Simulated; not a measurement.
# The 3-layer bismuthene (AB) under a gate

Aim: charge, voltage and capacitance of the 3-layer bismuthene (AB) in a field-effect set-up.

Main program and level: unnamed code; plane-wave DFT, PBE-D3(BJ), built-in PAW.

### 1. Set-up

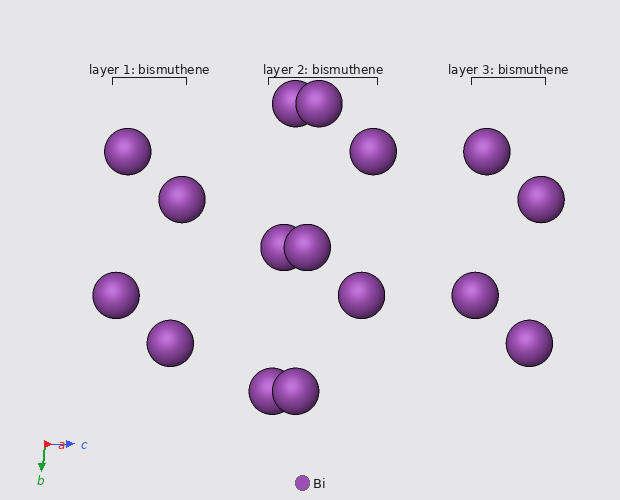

The cell as given, from the side, with the c axis across the page (bismuth purple). 1×2×1 cells are drawn. Some periodic images of atoms are drawn too.

The cell holds 6 atoms: 6 Bi. Cell: a = 4.340 Å, b = 4.340 Å, c = 53.420 Å, α = 90.0°, β = 90.0°, γ = 120.0°. Regions: layer 1: bismuthene, 2 atoms (2 Bi); layer 2: bismuthene, 2 atoms (2 Bi); layer 3: bismuthene, 2 atoms (2 Bi). Vacuum lies along c.

### 2. Relaxation

e

The starting cell is a guess, so the in-plane lattice and the atoms are relaxed first, with the slab cut off from its images along the normal.

input.yaml

```yaml
crystal:
  lattice:
    - [4.34, 0.0, 0.0]
    - [-2.17, 3.7585502524, 0.0]
    - [0.0, 0.0, 53.4199999972]
  atoms:
    - { symbol: Bi, position: [0.6666666667, 0.3333333333, 0.3949831524] }
    - { symbol: Bi, position: [0.3333333333, 0.6666666667, 0.4275552228] }
    - { symbol: Bi, position: [0.0, 0.0, 0.4837139648] }
    - { symbol: Bi, position: [0.6666666667, 0.3333333333, 0.5162860352] }
    - { symbol: Bi, position: [0.6666666667, 0.3333333333, 0.5724447772] }
    - { symbol: Bi, position: [0.3333333333, 0.6666666667, 0.6050168476] }
  periodic: [true, true, false]
kpoints:
  mp_grid: { grid: [12, 12, 1] }
hamiltonian:
  xc: pbe
  dispersion: d3bj
scf:
  occupations: { method: fermi_dirac, width: 0.05 }
  convergence: { dr2_threshold: 1.0e-09 }
relax:
  f_tol: 0.004
  max_steps: 90
  cell: {}
output:
  write_potential: true
  write_density: true
  volumetric_format: npy
```

The run is started by

```console
$ dft run input.yaml --threads 4 --pin off --max-ram 12288MiB --backend cpu --events-out ev --progress --plain --runs-dir out
```

Numbers of over 12 decimals in the logs are rounded to 6 here.

Output:

```text
Warning: relax.cell: scf.convergence.dr2_threshold = 1e-9 eV is looser than the 1.33247936249e-10 eV advised for a relaxation that steers and ends on the stress (1e-10 eV for each atom of the cell: 6, times the square of relax.cell.stress_2d_tol = 0.05 N/m over 21.2 Å (the atoms' height at the walk's start and 5 Å past either face), 2.356e-2 GPa, over a crystal's default 0.05). What an SCF threshold leaves in a stress goes as its square root, and in the free energy as the threshold itself, and one threshold admits the most on a small cell: [figures from the program's tests cut] Set scf.convergence.dr2_threshold to 1.33247936249e-10 eV or tighter. [rest of the remark cut]
Engine: dft, aarch64-unknown-linux-gnu
Pseudopotentials: kind: paw
Pseudopotential: Bi, paw, valence charge 15, recommended cutoff 420 eV (normal), Bi.paw
Functional definition: PBE
  parameter kappa = 0.804
  parameter beta = 0.066725
  exchange = pbe_x(kappa = kappa, mu = beta*pi^2/3)
  correlation = pbe_c(beta = beta)
Crystal: 6 atoms, lattice volume = 871.393 Å³
Basis set: ecut = 420 eV, 17165 PW (Γ), exchange–correlation on 60×60×720 points (8 copies of the dense FFT grid, shifted against one another)
Bands: 54, of which v1, the nominal top of the filled ones, is band 45 counted from 1 (44 counted from 0)
Symmetry: 6 space group operations
Space group: P3m1 (ITA 156), of the structure as read, at distance tolerance 9.6e-5 Å
k-points: 19 of 144 (time reversal used)
Non-local potential: Bi, projectors of the file, l = 0: 2, l = 1: 2, l = 2: 2, l = 3: 2
PAW form: soft (Blöchl's): semilocal exchange-correlation on the pseudo side does not see the compensation charge
PAW one-centre angular grid: Bi, 590 points (default); XC on 64 Gauss nodes
Initial density: superposition of atomic densities (neutral atoms: chi_scale 0, normalization atom), corrected by the library's trained network
Initial wavefunctions: pseudopotential atomic-orbital guess
Functional: x = pbe(κ = 0.804, μ = 0.219515), c = pbe(β = 0.066725)
SCF iter   1: F=—  HF=-74380.476957 eV  |F-HF|=—  |Δ(HF+E_count)|=         —  Δρ=9.65e-4  dr2=1.65e-1  ethr=1.77e-3  ⟨swp⟩=17.1  Hψ=6733  notcnv=0  defer=6
preconditioner: auto → LDOS  [metal: Δε(μ)=0.099 eV  Ē_g=7.706 eV  σ=0.050 eV  W_gap=0.38  n_scr=120 (ndim 8)  ℏωp=6.9 eV  f_vac=0.712  D(μ)=1.50/eV (n_scr^D=8)  β→1.0]
SCF iter   2: F=—  HF=-74380.486930 eV  |F-HF|=—  |Δ(HF+E_count)|=   9.97e-3  Δρ=1.35e-3  dr2=2.05e-1  ethr=1.84e-4  ⟨swp⟩=4.9  Hψ=2452  notcnv=0  defer=27
SCF iter   3: F=—  HF=-74380.469856 eV  |F-HF|=—  |Δ(HF+E_count)|=   1.71e-2  Δρ=3.73e-4  dr2=1.09e-2  ethr=1.84e-4  ⟨swp⟩=2.1  Hψ=1196  notcnv=0  defer=27
SCF iter   4: F=—  HF=-74380.469146 eV  |F-HF|=—  |Δ(HF+E_count)|=   7.10e-4  Δρ=1.15e-4  dr2=9.06e-4  ethr=1.21e-5  ⟨swp⟩=3.1  Hψ=1693  notcnv=0  defer=27
SCF iter   5: F=—  HF=-74380.469053 eV  |F-HF|=—  |Δ(HF+E_count)|=   9.30e-5  Δρ=3.94e-5  dr2=3.25e-5  ethr=1.01e-6  ⟨swp⟩=3.1  Hψ=1951  notcnv=0  defer=27
SCF iter   6: F=—  HF=-74380.469083 eV  |F-HF|=—  |Δ(HF+E_count)|=   2.96e-5  Δρ=1.63e-5  dr2=5.93e-6  ethr=3.61e-8  ⟨swp⟩=2.9  Hψ=2063  notcnv=0  defer=27
SCF iter   7: F=—  HF=-74380.469320 eV  |F-HF|=—  |Δ(HF+E_count)|=   2.37e-4  Δρ=3.69e-6  dr2=3.52e-7  ethr=6.59e-9  ⟨swp⟩=2.5  Hψ=1969  notcnv=0  defer=27
SCF iter   8: F=—  HF=-74380.469320 eV  |F-HF|=—  |Δ(HF+E_count)|=   2.35e-7  Δρ=1.09e-6  dr2=3.63e-8  ethr=3.92e-10  ⟨swp⟩=3.1  Hψ=2121  notcnv=0  defer=27
SCF iter   9: F=—  HF=-74380.469320 eV  |F-HF|=—  |Δ(HF+E_count)|=   3.04e-8  Δρ=3.14e-7  dr2=1.59e-9  ethr=4.03e-11  ⟨swp⟩=2.4  Hψ=1761  notcnv=0  defer=27
SCF iter  10: F=-74380.469320 eV  HF=-74380.469320 eV  |F-HF|=7.86e-10  |Δ(HF+E_count)|=   5.57e-9  Δρ=9.95e-8  dr2=2.94e-10  ethr=1.11e-12  ⟨swp⟩=12.9  Hψ=8974  notcnv=0
SCF 1 converged in 10 iterations: F = -74380.469320 eV  dr2 = 2.94e-10
  greatest PAW one-centre occupation: 0.987 electrons in one spin orbital (limit 2), on the Bi atom at site 2 (counted from 0), in its partial waves of l = 2
relax step   1: F+E_penalty+E_count = -74380.46932042 eV  Δ(F+E_penalty+E_count) = +0.000e0 eV  max|allowed force component| = 1.275e0 eV/Å  Δτ_max = 0.0000 Å  P = -0.131 N/m  Ω = 871.393 Å³  fix = [c, alpha, beta]  reactions: c +0.000 N/m  (10 SCF iters, accepted)
Crystal: 6 atoms, lattice volume = 873.658 Å³
Basis set: ecut = 420 eV, 17189 PW (Γ), exchange–correlation on 60×60×720 points (8 copies of the dense FFT grid, shifted against one another)
Initial density: handed on by an earlier stage of this run
Initial wavefunctions: those handed on with the density
iter 1 solved again at ethr=7.66e-5 eV; its pass at ethr=3.10e-3 eV (dr2=6.90e-2 eV) is discarded
SCF iter   1: F=—  HF=-74380.733155 eV  |F-HF|=—  |Δ(HF+E_count)|=         —  Δρ=2.42e-3  dr2=6.76e-2  ethr=7.66e-5  ⟨swp⟩=2.9  Hψ=6098  notcnv=0
preconditioner: auto → LDOS  [metal: Δε(μ)=0.094 eV  Ē_g=7.705 eV  σ=0.050 eV  W_gap=0.41  n_scr=120 (ndim 8)  ℏωp=6.8 eV  f_vac=0.712  D(μ)=1.43/eV (n_scr^D=8)  β→1.0]
SCF iter   2: F=—  HF=-74380.738016 eV  |F-HF|=—  |Δ(HF+E_count)|=   4.86e-3  Δρ=1.02e-3  dr2=8.48e-2  ethr=7.52e-5  ⟨swp⟩=4.2  Hψ=2408  notcnv=0
SCF iter   3: F=—  HF=-74380.729407 eV  |F-HF|=—  |Δ(HF+E_count)|=   8.61e-3  Δρ=4.38e-4  dr2=1.29e-2  ethr=7.52e-5  ⟨swp⟩=2.9  Hψ=1466  notcnv=0
SCF iter   4: F=—  HF=-74380.728254 eV  |F-HF|=—  |Δ(HF+E_count)|=   1.15e-3  Δρ=1.41e-4  dr2=4.32e-4  ethr=1.43e-5  ⟨swp⟩=2.7  Hψ=1340  notcnv=0
SCF iter   5: F=—  HF=-74380.728147 eV  |F-HF|=—  |Δ(HF+E_count)|=   1.07e-4  Δρ=3.25e-5  dr2=5.03e-5  ethr=4.80e-7  ⟨swp⟩=2.9  Hψ=1998  notcnv=0
SCF iter   6: F=—  HF=-74380.728178 eV  |F-HF|=—  |Δ(HF+E_count)|=   3.16e-5  Δρ=1.60e-5  dr2=1.38e-5  ethr=5.58e-8  ⟨swp⟩=2.2  Hψ=1878  notcnv=0
SCF iter   7: F=—  HF=-74380.728187 eV  |F-HF|=—  |Δ(HF+E_count)|=   8.38e-6  Δρ=4.19e-6  dr2=4.96e-7  ethr=1.54e-8  ⟨swp⟩=2.8  Hψ=1975  notcnv=0
SCF iter   8: F=—  HF=-74380.728419 eV  |F-HF|=—  |Δ(HF+E_count)|=   2.32e-4  Δρ=1.29e-6  dr2=4.76e-8  ethr=5.51e-10  ⟨swp⟩=2.5  Hψ=1943  notcnv=0
SCF iter   9: F=—  HF=-74380.728419 eV  |F-HF|=—  |Δ(HF+E_count)|=   4.04e-8  Δρ=4.04e-7  dr2=3.12e-9  ethr=5.29e-11  ⟨swp⟩=2.8  Hψ=1630  notcnv=0
SCF iter  10: F=-74380.728419 eV  HF=-74380.728419 eV  |F-HF|=4.05e-9  |Δ(HF+E_count)|=   1.07e-8  Δρ=1.67e-7  dr2=4.49e-10  ethr=1.11e-12  ⟨swp⟩=12.2  Hψ=8199  notcnv=0
SCF 2 converged in 10 iterations: F = -74380.728419 eV  dr2 = 4.49e-10
[...]
SCF iter   9: F=—  HF=-74380.792281 eV  |F-HF|=—  |Δ(HF+E_count)|=   3.03e-8  Δρ=3.26e-7  dr2=3.05e-9  ethr=4.68e-11  ⟨swp⟩=2.5  Hψ=1643  notcnv=0
SCF iter  10: F=-74380.792281 eV  HF=-74380.792281 eV  |F-HF|=2.10e-9  |Δ(HF+E_count)|=   5.54e-9  Δρ=1.15e-7  dr2=1.93e-10  ethr=1.11e-12  ⟨swp⟩=11.7  Hψ=8011  notcnv=0
SCF 3 converged in 10 iterations: F = -74380.792281 eV  dr2 = 1.93e-10
relax step   3: F+E_penalty+E_count = -74380.79228054 eV  Δ(F+E_penalty+E_count) = -6.386e-2 eV  max|allowed force component| = 1.503e-1 eV/Å  Δτ_max = 0.1295 Å  P = +0.203 N/m  Ω = 873.578 Å³  energy of the carried Pulay correction = -9.670e-5 eV  fix = [c, alpha, beta]  reactions: c +0.000 N/m  (10 SCF iters, accepted)
[...]
relax step   4: F+E_penalty+E_count = -74380.80054940 eV  Δ(F+E_penalty+E_count) = -8.269e-3 eV  max|allowed force component| = 8.236e-2 eV/Å  Δτ_max = 0.1631 Å  P = -0.106 N/m  Ω = 890.284 Å³  energy of the carried Pulay correction = -8.281e-4 eV  fix = [c, alpha, beta]  reactions: c -0.000 N/m  (10 SCF iters, accepted)
[...]
relax step   5: F+E_penalty+E_count = -74380.80568829 eV  Δ(F+E_penalty+E_count) = -5.139e-3 eV  max|allowed force component| = 4.400e-2 eV/Å  Δτ_max = 0.0806 Å  P = -0.039 N/m  Ω = 882.965 Å³  energy of the carried Pulay correction = -5.094e-4 eV  fix = [c, alpha, beta]  reactions: c -0.000 N/m  (9 SCF iters, accepted)
[...]
relax step   6: F+E_penalty+E_count = -74380.80636623 eV  Δ(F+E_penalty+E_count) = -6.779e-4 eV  max|allowed force component| = 6.906e-3 eV/Å  Δτ_max = 0.0174 Å  P = +0.013 N/m  Ω = 882.785 Å³  energy of the carried Pulay correction = -5.015e-4 eV  fix = [c, alpha, beta]  reactions: c +0.000 N/m  (8 SCF iters, accepted)
[...]
relax step   7: F+E_penalty+E_count = -74380.80640545 eV  Δ(F+E_penalty+E_count) = -3.922e-5 eV  max|allowed force component| = 1.162e-2 eV/Å  Δτ_max = 0.0100 Å  P = -0.014 N/m  Ω = 882.740 Å³  energy of the carried Pulay correction = -4.995e-4 eV  fix = [c, alpha, beta]  reactions: c -0.000 N/m  (7 SCF iters, accepted)
[...]
relax step   8: F+E_penalty+E_count = -74380.80641673 eV  Δ(F+E_penalty+E_count) = -1.129e-5 eV  max|allowed force component| = 1.166e-3 eV/Å  Δτ_max = 0.0014 Å  P = +0.001 N/m  Ω = 882.737 Å³  energy of the carried Pulay correction = -4.994e-4 eV  fix = [c, alpha, beta]  reactions: c +0.000 N/m  (6 SCF iters, accepted)
Initial wavefunctions: pseudopotential atomic-orbital guess (no wavefunctions were taken with the density)
iter 1 solved again at ethr=3.93e-7 eV; its pass at ethr=3.10e-3 eV (dr2=3.53e-4 eV) is discarded
SCF iter   1: F=—  HF=-74380.804142 eV  |F-HF|=—  |Δ(HF+E_count)|=         —  Δρ=4.88e-5  dr2=6.67e-7  ethr=3.93e-7  ⟨swp⟩=5.8  Hψ=10543  notcnv=0
preconditioner: auto → LDOS  [metal: Δε(μ)=0.009 eV  Ē_g=7.716 eV  σ=0.050 eV  W_gap=0.04  n_scr=120 (ndim 8)  ℏωp=6.8 eV  f_vac=0.714  D(μ)=1.37/eV (n_scr^D=8)  β→1.0]
SCF iter   2: F=—  HF=-74380.806913 eV  |F-HF|=—  |Δ(HF+E_count)|=   2.77e-3  Δρ=2.26e-6  dr2=3.71e-7  ethr=7.42e-10  ⟨swp⟩=4.5  Hψ=3249  notcnv=0
SCF iter   3: F=—  HF=-74380.806903 eV  |F-HF|=—  |Δ(HF+E_count)|=   9.23e-6  Δρ=2.00e-6  dr2=2.24e-7  ethr=4.12e-10  ⟨swp⟩=3.6  Hψ=2087  notcnv=0
SCF iter   4: F=—  HF=-74380.806912 eV  |F-HF|=—  |Δ(HF+E_count)|=   8.98e-6  Δρ=5.34e-7  dr2=1.28e-8  ethr=2.49e-10  ⟨swp⟩=2.1  Hψ=1212  notcnv=0
SCF iter   5: F=-74380.806913 eV  HF=-74380.806912 eV  |F-HF|=8.15e-8  |Δ(HF+E_count)|=   1.06e-7  Δρ=1.86e-7  dr2=8.60e-10  ethr=1.11e-12  ⟨swp⟩=15.7  Hψ=10424  notcnv=0
SCF 9 converged in 5 iterations: F = -74380.806913 eV  dr2 = 8.60e-10
relax step   9: F+E_penalty+E_count = -74380.80691258 eV  Δ(F+E_penalty+E_count) = -4.958e-4 eV  max|allowed force component| = 1.147e-3 eV/Å  Δτ_max = 0.0000 Å  P = -0.000 N/m  Ω = 882.737 Å³  fix = [c, alpha, beta]  reactions: c -0.000 N/m  stress off target by 2.26e-4 N/m on what of the cell is left free  SCF on the basis re-selected at this cell (its energy is not comparable with the rows above)  (5 SCF iters)
basis re-selected at this cell: Δ(F+E_penalty+E_count) = -4.958e-4 eV, ΔP = -0.001 N/m vs the last step (what re-selecting the basis moved, of the pressure what is left beyond the Pulay correction that the steps carried, after the strain that the cell walked since its last selection, with what the two solves' SCF thresholds leave and, on support functions, any second-order correction that the steps lacked; it is no m [...]
WARN: The output density's exchange-correlation potential varies sharply where the density is thin. Do not read a vacuum level from v_tot or v_xc, or from such a field of the output density. On a cell that repeats whose density bears no net charge and no dipole along the vacuum's axis use v_es (v_loc + v_h of the components); under efield.dipole_correction with no amplitude use v_es + v_field, which holds any externa [...]
SCF converged after 5 iterations
Free energy (F): -74380.806913 eV
Harris-Foulkes:  -74380.806912 eV  (|F-HF|=8.15e-8)
Internal energy: -74380.796724 eV  (E = F + TS)
E sigma→0 (E₀):  -74380.801818 eV
Entropy (-TS):   -0.010189 eV (-1.698 meV/atom)
Fermi energy:    -3.764802 eV
--- Per-component energies (eV) ---
  E_band       = -1882.661823
  E_kinetic    = 1814.506989
  E_local      = -398631.378011  (includes V_loc(G=0)·N_el)
  E_nonlocal   = 3355.685635
  E_hartree    = 197078.696430
  E_xc         = -905.498267
  E_vxc        = -862.522076  (∫ρ·V_xc dr)
  E_paw        = -63979.266195  (= ΣΔE_a)
  E_vpaw       = -1716.338895  (= ΣTr[D̂ρ^β])
  E_aug_tail   = -0.002610  (compensation charges beyond the density's cutoff)
  E_ewald      = 186888.478772
  E_disp       = -2.019467  (pairwise vdW)
  E_smearing   = -0.010189  (= −TS)
  E_closure    = 0.000000  (closes the sum)
  Σ components = -74380.806913   (vs F -74380.806913, Δ=0.00e0)
--- Forces (eV/Å), atoms counted from 1 ---
  atom   1  Bi     0.00000000    -0.00000000    -0.00009999
  atom   2  Bi     0.00000000     0.00000000    -0.00000806
  atom   3  Bi     0.00000000    -0.00000000     0.00029559
  atom   4  Bi     0.00000000     0.00000000    -0.00009301
  atom   5  Bi    -0.00000000     0.00000000    -0.00114637
  atom   6  Bi     0.00000000     0.00000000     0.00105498
  max |Σ_I F_I| component: 3.13e-6 eV/Å
--- 2D stress c σ (N/m, compression-positive) ---
       -0.000226      -0.000000      -0.000000
       -0.000000      -0.000226      -0.000000
       -0.000000      -0.000000      -0.000000
  P = ½ c Tr σ = -0.0002 N/m
--- Band table (eV; the first three rows and the last of 19) ---
  k-point 0: bands = [... 41 lower, -4.3631, -4.2286, -4.2286, -4.2021, -4.0188, -2.7631, -2.3050, -2.3050, ... 5 higher]
  k-point 1: bands = [... 41 lower, -4.4962, -4.4591, -4.3274, -3.7638, -3.3311, -2.8738, -2.3501, -2.1917, ... 5 higher]
  k-point 2: bands = [... 41 lower, -4.8184, -4.6642, -4.5930, -4.1602, -3.1918, -2.9012, -2.2596, -1.9948, ... 5 higher]
  k-point 18: bands = [... 41 lower, -6.2803, -6.1263, -6.0371, -5.4024, -3.1141, -2.9004, -2.5429, -2.1858, ... 5 higher]
  the weakly bound empty levels are not read free of the cell's end (no_gap_told)
--- Relaxed structure (8 steps of the walk, 8 accepted, 1 SCFs on fresh bases) ---
  F+E_penalty+E_count = -74380.80691258 eV   max|allowed force component| = 1.147e-3 eV/Å   (the final SCF, on the basis selected at the relaxed cell)
  cell:  # Å, volume = 882.7366 Å³
    - [4.368158, 0.0, 0]
    - [-2.184079, 3.782936, 0]
    - [0, 0, 53.4199999972]
  atoms:
    - { symbol: Bi, position: [0.666667, 0.333333, 0.398867] }
    - { symbol: Bi, position: [0.333333, 0.666667, 0.430776] }
    - { symbol: Bi, position: [-2.4671622769088904e-17, -1.850371707681668e-17, 0.477396] }
    - { symbol: Bi, position: [0.666667, 0.333333, 0.509249] }
    - { symbol: Bi, position: [0.666667, 0.333333, 0.575879] }
    - { symbol: Bi, position: [0.333333, 0.666667, 0.607833] }
```

Elapsed: 4.2 min, on 4 threads of Arm Neoverse V1, shared host; peak memory 1.7 GiB; 17 min of CPU time.

Relaxation path:

```tsv
step	energy less that of the first step (eV)	largest force component (eV/Å)	volume (Å³)
1	0.0000	1.2752	871.39
2	-0.2591	0.3933	873.66
3	-0.3230	0.1503	873.58
4	-0.3312	0.0824	890.28
5	-0.3364	0.0440	882.96
6	-0.3370	0.0069	882.78
7	-0.3371	0.0116	882.74
8	-0.3371	0.0012	882.74
9*	-0.3376	0.0011	882.74
```

Relaxation steps marked * repeat the geometry before them on a plane-wave basis chosen anew for their cell, so energy and pressure can jump there.

Forces are held to the 6 operations that the run works with; a distortion that breaks them can't arise in this run.

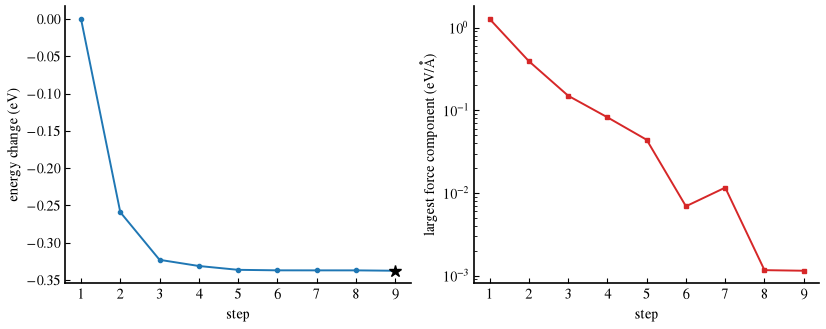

Energy and largest force along the relaxation. Stars mark steps on a basis chosen anew.

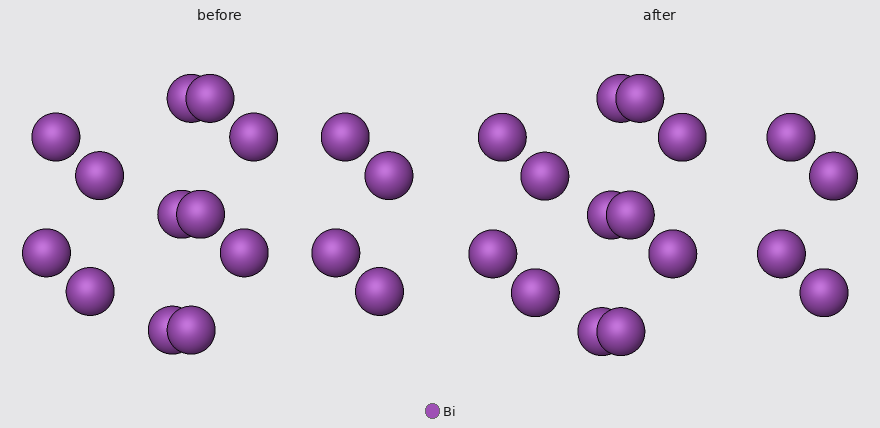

Before and after, at one scale.

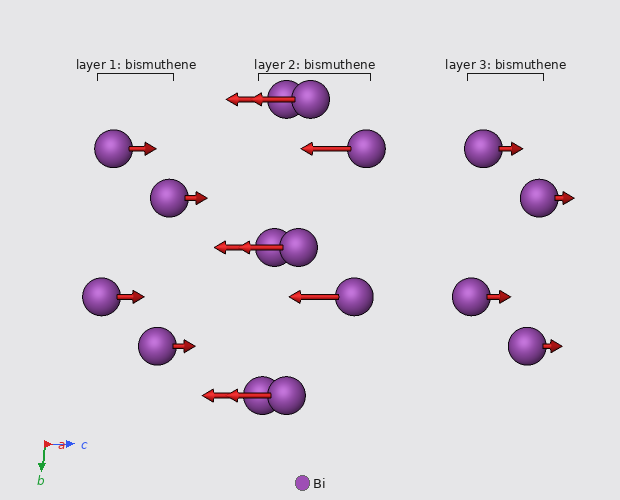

Displacements in the relaxation, exaggerated, measured against the changing cell; the longest in the cell stands for 0.38 Å. 1×2×1 cells are drawn. Some periodic images of atoms are drawn too.

```tsv
cell as run	before	after	change
a (Å)	4.340	4.368	+0.6 %
b (Å)	4.340	4.368	+0.6 %
```

The atoms that moved most (Å, along periodic axes as changes of fractional coordinates times the final cell, across vacuum about the mean position):

```tsv
atom	dx	dy	dz	length
Bi4	0.000	0.000	-0.376	0.376
Bi3	0.000	0.000	-0.338	0.338
Bi1	0.000	0.000	0.207	0.207
Bi5	0.000	0.000	0.183	0.183
Bi2	0.000	0.000	0.172	0.172
Bi6	0.000	0.000	0.150	0.150
```

The relaxed structure:

```xyz
6
Lattice="4.3682 0.0000 0.0000 -2.1841 3.7829 0.0000 0.0000 0.0000 53.4200" Properties=species:S:1:pos:R:3
Bi    2.1841    1.2610   21.3075
Bi    0.0000    2.5220   23.0121
Bi    0.0000    0.0000   25.5025
Bi    2.1841    1.2610   27.2041
Bi    2.1841    1.2610   30.7634
Bi    0.0000    2.5220   32.4705
```

Numbers from this step:

```
energy at zero smearing : -74380.8018 eV
```

The lattice constant a goes from 4.340 to 4.368 Å.

[end of part 1 of 3]

[Logs are printed without paths, hosts, clocks, repeated set-up lines and the standing remarks that a program may print on its own settings, such as how far it seeks lower states.]

[Hosts, paths, dates, database ids (printed as entryN), source tags and the programs' standing remarks are cut or masked in the printed files.]

[Maps of the electrostatic potential energy from the program leave out the sawtooth potential of an applied field or a dipole correction, so their vacuum need not be flat; planar profiles and work functions include it.]
